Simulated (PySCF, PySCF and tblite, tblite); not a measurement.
**(CH3CH2)2CHF (C5H11F): conformers and averaged spectra**

Aim: find the conformers of (CH3CH2)2CHF (C5H11F) (`CCC(F)CC`), weigh them, and average their properties.

Programs: PySCF 2.14.0 with density-fitted response routines of our own, and tblite 0.8.0. All values are computed, except where a source is named. Atoms count from 0 throughout.

## Step 1: The starting structure

17 atoms, charge 0, multiplicity 1; geometry from: MMFF94s geometry.

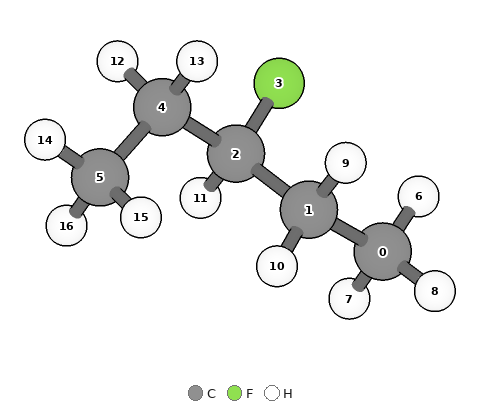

The starting geometry (carbon grey, fluorine green, hydrogen white), atoms numbered.

## Step 2: GFN2-xTB relaxation, conformer 1

The job: settings as JSON, then the geometry in Å.

```
{"job": {"xc": "GFN2-xTB", "basis": "xTB", "kind": "relax"}, "charge": 0, "multiplicity": 1}
C      2.382600    -0.263700    -0.271800
C      0.925900    -0.538100     0.112400
C      0.103200     0.731300     0.135100
F      0.651100     1.604500     1.024200
C     -1.357600     0.513700     0.564000
C     -2.163500    -0.333600    -0.418300
H      2.847800     0.433900     0.429600
H      2.434900     0.181700    -1.268500
H      2.958400    -1.192700    -0.272700
H      0.920500    -0.996000     1.125000
H      0.509600    -1.274900    -0.579500
H      0.126000     1.221300    -0.846100
H     -1.844200     1.496300     0.669600
H     -1.381200     0.061700     1.552100
H     -3.210800    -0.361000    -0.102800
H     -1.791400    -1.360600    -0.438900
H     -2.118400     0.088300    -1.423200
```

On the command line:

```sh
OMP_NUM_THREADS=1 python ens_run.py task.json out
```

One launch serves the whole session.

Standard output:

```text
step      E/eV     max force
  0    -572.92873    1.039
  1    -572.95933    0.222
  2    -572.96276    0.118
  3    -572.96404    0.090
  4    -572.96525    0.086
  5    -572.96609    0.079
  6    -572.96653    0.045
  7    -572.96679    0.044
  8    -572.96701    0.038
  9    -572.96701    0.038
 10    -572.96710    0.027
 11    -572.96722    0.026
 12    -572.96729    0.029
 13    -572.96740    0.026
 14    -572.96746    0.028
 15    -572.96753    0.027
 16    -572.96761    0.028
 17    -572.96772    0.030
 18    -572.96780    0.017
 19    -572.96785    0.015
 20    -572.96789    0.015
 21    -572.96794    0.022
 22    -572.96803    0.027
 23    -572.96814    0.026
 24    -572.96825    0.024
 25    -572.96836    0.027
 26    -572.96846    0.029
 27    -572.96857    0.031
 28    -572.96867    0.025
 29    -572.96876    0.022
 30    -572.96885    0.023
 31    -572.96893    0.021
 32    -572.96901    0.025
 33    -572.96910    0.027
 34    -572.96923    0.032
 35    -572.96939    0.036
 36    -572.96955    0.032
 37    -572.96970    0.032
 38    -572.96982    0.029
 39    -572.96994    0.028
 40    -572.97006    0.033
 41    -572.97020    0.032
 42    -572.97036    0.036
 43    -572.97056    0.035
 44    -572.97076    0.031
 45    -572.97092    0.031
 46    -572.97104    0.027
 47    -572.97116    0.026
 48    -572.97129    0.031
 49    -572.97142    0.022
 50    -572.97151    0.023
 51    -572.97159    0.022
 52    -572.97166    0.023
 53    -572.97173    0.022
 54    -572.97179    0.021
 55    -572.97184    0.019
 56    -572.97192    0.022
 57    -572.97200    0.021
 58    -572.97205    0.018
 59    -572.97210    0.021
 60    -572.97216    0.021
 61    -572.97224    0.030
 62    -572.97234    0.026
 63    -572.97243    0.023
 64    -572.97249    0.025
 65    -572.97256    0.022
 66    -572.97262    0.025
 67    -572.97267    0.014
 68    -572.97270    0.013
 69    -572.97273    0.013
 70    -572.97276    0.017
 71    -572.97279    0.016
 72    -572.97282    0.015
 73    -572.97285    0.013
 74    -572.97287    0.013
 75    -572.97289    0.016
 76    -572.97292    0.019
 77    -572.97297    0.021
 78    -572.97302    0.021
 79    -572.97307    0.020
 80    -572.97311    0.014
 81    -572.97312    0.009
 82    -572.97313    0.009
 83    -572.97314    0.006
 84    -572.97315    0.005
 85    -572.97315    0.003
```

Gain 0.044 eV; displacement 0.15 Å root mean square.

GFN2-xTB relaxation, conformer 2:

The job: settings as JSON, then the geometry in Å.

```
{"job": {"xc": "GFN2-xTB", "basis": "xTB", "kind": "relax"}, "charge": 0, "multiplicity": 1}
C      2.533300     0.240500     0.065400
C      1.242200    -0.495400    -0.303400
C      0.016300     0.251100     0.181800
F      0.051700     0.351900     1.529400
C     -1.278500    -0.473700    -0.203900
C     -2.517100     0.298600     0.227900
H      3.399600    -0.313000    -0.285000
H      2.619900     0.377100     1.153900
H      2.552100     1.229900    -0.399800
H      1.273400    -1.491400     0.179900
H      1.205900    -0.648000    -1.380700
H      0.001700     1.271900    -0.219000
H     -1.304300    -1.460300     0.269600
H     -1.309000    -0.619000    -1.299500
H     -2.530600     0.438100     1.319300
H     -3.421900    -0.239300    -0.046700
H     -2.541800     1.292900    -0.231600
```

Standard output:

```text
step      E/eV     max force
  0    -572.92552    1.217
  1    -572.96705    0.260
  2    -572.97115    0.107
  3    -572.97224    0.075
  4    -572.97301    0.061
  5    -572.97353    0.065
  6    -572.97380    0.044
  7    -572.97400    0.034
  8    -572.97400    0.034
  9    -572.97408    0.027
 10    -572.97424    0.020
 11    -572.97429    0.024
 12    -572.97440    0.026
 13    -572.97449    0.021
 14    -572.97461    0.024
 15    -572.97471    0.028
 16    -572.97478    0.024
 17    -572.97483    0.019
 18    -572.97488    0.020
 19    -572.97494    0.024
 20    -572.97500    0.027
 21    -572.97506    0.023
 22    -572.97513    0.025
 23    -572.97522    0.032
 24    -572.97532    0.026
 25    -572.97539    0.022
 26    -572.97547    0.026
 27    -572.97556    0.028
 28    -572.97568    0.030
 29    -572.97579    0.023
 30    -572.97586    0.019
 31    -572.97591    0.013
 32    -572.97593    0.014
 33    -572.97595    0.009
 34    -572.97597    0.008
 35    -572.97598    0.008
 36    -572.97598    0.006
 37    -572.97599    0.005
 38    -572.97599    0.005
 39    -572.97600    0.005
 40    -572.97600    0.004
 41    -572.97600    0.004
```

Hardware: 1 thread of Arm Neoverse V1, shared host.

Relaxing gained 0.050 eV and moved the atoms by 0.04 Å on average (rms).

## Step 3: GFN2-xTB relaxation, conformer 3

The job: settings as JSON, then the geometry in Å.

```
{"job": {"xc": "GFN2-xTB", "basis": "xTB", "kind": "relax"}, "charge": 0, "multiplicity": 1}
C      2.161100     0.250900     0.601600
C      1.296800    -0.819600    -0.062800
C     -0.083500    -0.352100    -0.455600
F      0.043800     0.678800    -1.361700
C     -0.948100     0.138000     0.715700
C     -2.369300     0.466500     0.257400
H      2.228200     1.143300    -0.038900
H      3.171600    -0.118500     0.782000
H      1.745700     0.552500     1.571100
H      1.216500    -1.685200     0.625800
H      1.822100    -1.167000    -0.955900
H     -0.608700    -1.168300    -0.978400
H     -0.517400     1.049000     1.150400
H     -0.980400    -0.624400     1.490700
H     -2.961100     0.828700     1.111300
H     -2.861200    -0.415800    -0.143000
H     -2.363200     1.255000    -0.500100
```

Standard output:

```text
step      E/eV     max force
  0    -572.91465    1.114
  1    -572.94042    0.236
  2    -572.94430    0.123
  3    -572.94598    0.089
  4    -572.94684    0.070
  5    -572.94754    0.050
  6    -572.94783    0.048
  7    -572.94808    0.042
  8    -572.94828    0.037
  9    -572.94828    0.037
 10    -572.94838    0.026
 11    -572.94851    0.024
 12    -572.94858    0.028
 13    -572.94872    0.023
 14    -572.94882    0.024
 15    -572.94893    0.025
 16    -572.94906    0.031
 17    -572.94922    0.032
 18    -572.94934    0.027
 19    -572.94941    0.021
 20    -572.94946    0.018
 21    -572.94951    0.019
 22    -572.94959    0.026
 23    -572.94969    0.026
 24    -572.94979    0.023
 25    -572.94989    0.021
 26    -572.94996    0.020
 27    -572.95003    0.021
 28    -572.95010    0.018
 29    -572.95017    0.023
 30    -572.95025    0.024
 31    -572.95032    0.022
 32    -572.95040    0.021
 33    -572.95049    0.023
 34    -572.95060    0.029
 35    -572.95070    0.022
 36    -572.95078    0.022
 37    -572.95085    0.024
 38    -572.95092    0.024
 39    -572.95099    0.023
 40    -572.95106    0.018
 41    -572.95113    0.024
 42    -572.95122    0.026
 43    -572.95134    0.037
 44    -572.95146    0.034
 45    -572.95154    0.019
 46    -572.95161    0.021
 47    -572.95167    0.020
 48    -572.95173    0.023
 49    -572.95177    0.015
 50    -572.95181    0.015
 51    -572.95184    0.014
 52    -572.95188    0.016
 53    -572.95191    0.016
 54    -572.95195    0.016
 55    -572.95199    0.020
 56    -572.95204    0.019
 57    -572.95209    0.018
 58    -572.95213    0.011
 59    -572.95215    0.012
 60    -572.95217    0.013
 61    -572.95220    0.012
 62    -572.95221    0.008
 63    -572.95222    0.006
 64    -572.95222    0.006
 65    -572.95223    0.006
 66    -572.95224    0.007
 67    -572.95224    0.007
 68    -572.95225    0.008
 69    -572.95227    0.010
 70    -572.95228    0.011
 71    -572.95229    0.010
 72    -572.95231    0.009
 73    -572.95233    0.008
 74    -572.95234    0.005
 75    -572.95235    0.005
 76    -572.95235    0.005
 77    -572.95235    0.004
```

Relaxing gained 0.038 eV and moved the atoms by 0.08 Å on average (rms).

GFN2-xTB relaxation, conformer 4:

The job: settings as JSON, then the geometry in Å.

```
{"job": {"xc": "GFN2-xTB", "basis": "xTB", "kind": "relax"}, "charge": 0, "multiplicity": 1}
C      1.925700     0.475400     0.244800
C      1.088700    -0.614800    -0.415800
C     -0.144700    -1.006200     0.390400
F     -0.780800    -2.002700    -0.298300
C     -1.173400     0.111700     0.626000
C     -1.706100     0.734300    -0.668400
H      2.192500     0.210400     1.266200
H      1.378100     1.431000     0.276600
H      2.844900     0.638900    -0.319000
H      1.712900    -1.516000    -0.514200
H      0.817500    -0.328500    -1.427900
H      0.141000    -1.419200     1.358600
H     -0.749500     0.897100     1.264700
H     -2.021300    -0.310400     1.159800
H     -2.122000    -0.018900    -1.328600
H     -0.917400     1.272900    -1.192200
H     -2.493100     1.457100    -0.432400
```

Standard output:

```text
step      E/eV     max force
  0    -572.90954    0.860
  1    -572.93265    0.236
  2    -572.93678    0.131
  3    -572.93892    0.103
  4    -572.94055    0.098
  5    -572.94164    0.091
  6    -572.94216    0.059
  7    -572.94255    0.062
  8    -572.94293    0.046
  9    -572.94324    0.050
 10    -572.94346    0.051
 11    -572.94368    0.046
 12    -572.94396    0.041
 13    -572.94428    0.050
 14    -572.94455    0.046
 15    -572.94477    0.044
 16    -572.94498    0.036
 17    -572.94498    0.036
 18    -572.94509    0.034
 19    -572.94525    0.026
 20    -572.94531    0.024
 21    -572.94542    0.026
 22    -572.94548    0.020
 23    -572.94554    0.022
 24    -572.94561    0.021
 25    -572.94567    0.022
 26    -572.94572    0.022
 27    -572.94578    0.020
 28    -572.94585    0.027
 29    -572.94594    0.021
 30    -572.94601    0.022
 31    -572.94607    0.021
 32    -572.94614    0.028
 33    -572.94623    0.033
 34    -572.94631    0.022
 35    -572.94637    0.017
 36    -572.94640    0.014
 37    -572.94644    0.021
 38    -572.94648    0.020
 39    -572.94653    0.018
 40    -572.94656    0.018
 41    -572.94660    0.017
 42    -572.94665    0.023
 43    -572.94670    0.019
 44    -572.94674    0.012
 45    -572.94676    0.012
 46    -572.94679    0.012
 47    -572.94681    0.013
 48    -572.94684    0.012
 49    -572.94687    0.013
 50    -572.94690    0.017
 51    -572.94694    0.021
 52    -572.94698    0.016
 53    -572.94702    0.016
 54    -572.94704    0.016
 55    -572.94706    0.014
 56    -572.94709    0.012
 57    -572.94711    0.009
 58    -572.94712    0.007
 59    -572.94712    0.005
 60    -572.94712    0.005
 61    -572.94713    0.004
 62    -572.94713    0.003
```

Hardware: 1 thread of Arm Neoverse V1, shared host.

Relaxing gained 0.038 eV and moved the atoms by 0.05 Å on average (rms).

## Step 4: GFN2-xTB relaxation, conformer 5

The job: settings as JSON, then the geometry in Å.

```
{"job": {"xc": "GFN2-xTB", "basis": "xTB", "kind": "relax"}, "charge": 0, "multiplicity": 1}
C     -1.841600     0.545000    -0.170000
C     -1.115300    -0.571300     0.529900
C      0.129500    -1.082400    -0.211300
F      0.291800    -2.384000     0.133700
C      1.433100    -0.376100     0.129800
C      1.490300     1.092600    -0.257100
H     -1.243300     1.453600    -0.267100
H     -2.746000     0.817700     0.396500
H     -2.155100     0.234800    -1.171300
H     -1.811200    -1.415100     0.670000
H     -0.836300    -0.261000     1.550200
H     -0.057200    -1.074800    -1.294200
H      2.238100    -0.903800    -0.385100
H      1.652900    -0.489200     1.189200
H      1.182300     1.259300    -1.290000
H      2.517100     1.466100    -0.135100
H      0.863900     1.700700     0.404800
```

Standard output:

```text
step      E/eV     max force
  0    -572.86230    1.139
  1    -572.90229    0.328
  2    -572.90848    0.151
  3    -572.91202    0.116
  4    -572.91431    0.114
  5    -572.91565    0.086
  6    -572.91608    0.041
  7    -572.91635    0.044
  8    -572.91665    0.055
  9    -572.91700    0.067
 10    -572.91735    0.050
 11    -572.91770    0.045
 12    -572.91809    0.056
 13    -572.91853    0.067
 14    -572.91900    0.069
 15    -572.91950    0.059
 16    -572.92001    0.054
 17    -572.92053    0.050
 18    -572.92097    0.047
 19    -572.92129    0.041
 20    -572.92152    0.041
 21    -572.92170    0.032
 22    -572.92170    0.032
 23    -572.92178    0.025
 24    -572.92191    0.024
 25    -572.92198    0.030
 26    -572.92215    0.041
 27    -572.92230    0.040
 28    -572.92249    0.029
 29    -572.92268    0.038
 30    -572.92286    0.031
 31    -572.92301    0.028
 32    -572.92314    0.027
 33    -572.92328    0.039
 34    -572.92343    0.038
 35    -572.92355    0.026
 36    -572.92364    0.023
 37    -572.92373    0.025
 38    -572.92384    0.036
 39    -572.92398    0.033
 40    -572.92414    0.026
 41    -572.92431    0.030
 42    -572.92452    0.042
 43    -572.92481    0.053
 44    -572.92515    0.043
 45    -572.92546    0.038
 46    -572.92568    0.033
 47    -572.92585    0.036
 48    -572.92603    0.035
 49    -572.92623    0.031
 50    -572.92640    0.032
 51    -572.92655    0.027
 52    -572.92667    0.025
 53    -572.92679    0.027
 54    -572.92690    0.030
 55    -572.92701    0.028
 56    -572.92714    0.032
 57    -572.92727    0.032
 58    -572.92738    0.022
 59    -572.92745    0.021
 60    -572.92752    0.017
 61    -572.92759    0.022
 62    -572.92766    0.020
 63    -572.92771    0.017
 64    -572.92774    0.014
 65    -572.92777    0.011
 66    -572.92779    0.012
 67    -572.92781    0.011
 68    -572.92782    0.007
 69    -572.92783    0.010
 70    -572.92785    0.013
 71    -572.92787    0.014
 72    -572.92789    0.013
 73    -572.92791    0.010
 74    -572.92792    0.010
 75    -572.92794    0.013
 76    -572.92797    0.013
 77    -572.92799    0.013
 78    -572.92800    0.009
 79    -572.92802    0.009
 80    -572.92803    0.012
 81    -572.92806    0.013
 82    -572.92808    0.009
 83    -572.92809    0.010
 84    -572.92810    0.010
 85    -572.92813    0.013
 86    -572.92817    0.019
 87    -572.92823    0.019
 88    -572.92829    0.014
 89    -572.92833    0.013
 90    -572.92835    0.011
 91    -572.92837    0.010
 92    -572.92839    0.007
 93    -572.92840    0.006
 94    -572.92840    0.004
 95    -572.92840    0.003
```

Gain 0.066 eV; displacement 0.14 Å root mean square.

## Step 5: Shieldings, conformer 1: PBE0/pcSseg-1

The job: settings as JSON, then the geometry in Å.

```
{"job": {"xc": "PBE0", "basis": "pcSseg-1", "kind": "nmr", "pop": true}, "charge": 0, "multiplicity": 1}
C      2.369681    -0.274896    -0.307558
C      0.967676    -0.543801     0.227378
C      0.086511     0.699595     0.161713
F      0.622414     1.659723     1.010379
C     -1.362145     0.456186     0.582183
C     -2.170070    -0.270329    -0.484849
H      2.831449     0.539023     0.245964
H      2.331631     0.000633    -1.359552
H      2.991573    -1.160642    -0.204515
H      1.027344    -0.866989     1.268703
H      0.494462    -1.336762    -0.352290
H      0.123682     1.147255    -0.840915
H     -1.816377     1.429304     0.781815
H     -1.372122    -0.113322     1.513774
H     -3.203485    -0.370912    -0.163303
H     -1.774307    -1.266053    -0.668205
H     -2.154916     0.284018    -1.420632
```

Standard output:

```text
coarse grid: 13336 points
cycle   1  E = -296.5233841856  dE =  3.901e-01  |g| = 5.552e-01  |ddm| = 3.326e+00
cycle   2  E = -296.4994909340  dE =  2.389e-02  |g| = 7.046e-01  |ddm| = 9.070e-01
cycle   3  E = -296.5862056508  dE = -8.671e-02  |g| = 6.757e-02  |ddm| = 5.059e-01
cycle   4  E = -296.5869112634  dE = -7.056e-04  |g| = 2.955e-02  |ddm| = 6.183e-02
cycle   5  E = -296.5870929913  dE = -1.817e-04  |g| = 3.117e-03  |ddm| = 2.486e-02
cycle   6  E = -296.5870947875  dE = -1.796e-06  |g| = 1.066e-03  |ddm| = 2.962e-03
final grid: 126736 points
cycle   7  E = -296.6311947369  dE = -4.300e-05  |g| = 9.008e-03  |ddm| = 2.524e-02
cycle   8  E = -296.6311853343  dE =  9.403e-06  |g| = 1.147e-02  |ddm| = 1.518e-02
cycle   9  E = -296.6312141701  dE = -2.884e-05  |g| = 1.202e-03  |ddm| = 8.360e-03
cycle  10  E = -296.6312143924  dE = -2.224e-07  |g| = 2.176e-04  |ddm| = 9.532e-04
cycle  11  E = -296.6312143999  dE = -7.434e-09  |g| = 3.591e-05  |ddm| = 1.416e-04
cycle  12  E = -296.6312144001  dE = -2.567e-10  |g| = 1.361e-05  |ddm| = 3.877e-05
converged SCF energy = -296.6312144001

GIAO shielding tensors (ppm)
atom      isotropic    diamagn.    paramagn.     s11        s22        s33       span
  0 C      173.706     245.742     -72.036    159.209    174.188    187.721     28.513
  1 C      155.591     250.055     -94.464    142.606    153.687    170.481     27.874
  2 C       86.205     245.263    -159.058     53.650     75.553    129.410     75.760
  3 F      376.654     475.324     -98.669    364.043    376.435    389.484     25.441
  4 C      153.450     248.279     -94.829    137.729    150.660    171.961     34.232
  5 C      174.915     248.192     -73.277    167.291    170.292    187.162     19.870
  6 H       30.077      29.054       1.023     25.156     29.421     35.654     10.498
  7 H       30.901      29.636       1.264     26.588     28.781     37.332     10.744
  8 H       30.566      28.077       2.489     25.838     27.890     37.971     12.133
  9 H       30.334      32.039      -1.705     25.946     30.250     34.806      8.860
 10 H       30.178      33.002      -2.824     24.561     31.346     34.626     10.065
 11 H       27.517      32.775      -5.259     25.611     27.310     29.630      4.018
 12 H       29.725      30.655      -0.930     24.925     29.184     35.065     10.140
 13 H       30.202      31.617      -1.415     26.679     29.570     34.357      7.678
 14 H       30.517      28.107       2.410     26.007     27.581     37.964     11.957
 15 H       30.993      31.077      -0.084     26.085     30.601     36.293     10.209
 16 H       30.942      30.242       0.700     26.799     28.854     37.173     10.374
```

Wall time 18 s (1 thread of Arm Neoverse V1, shared host); peak memory 0.81 GiB.

Key values: HOMO -8.82 eV, LUMO 1.53 eV; dipole 1.84 D.

[end of part 1 of 4]
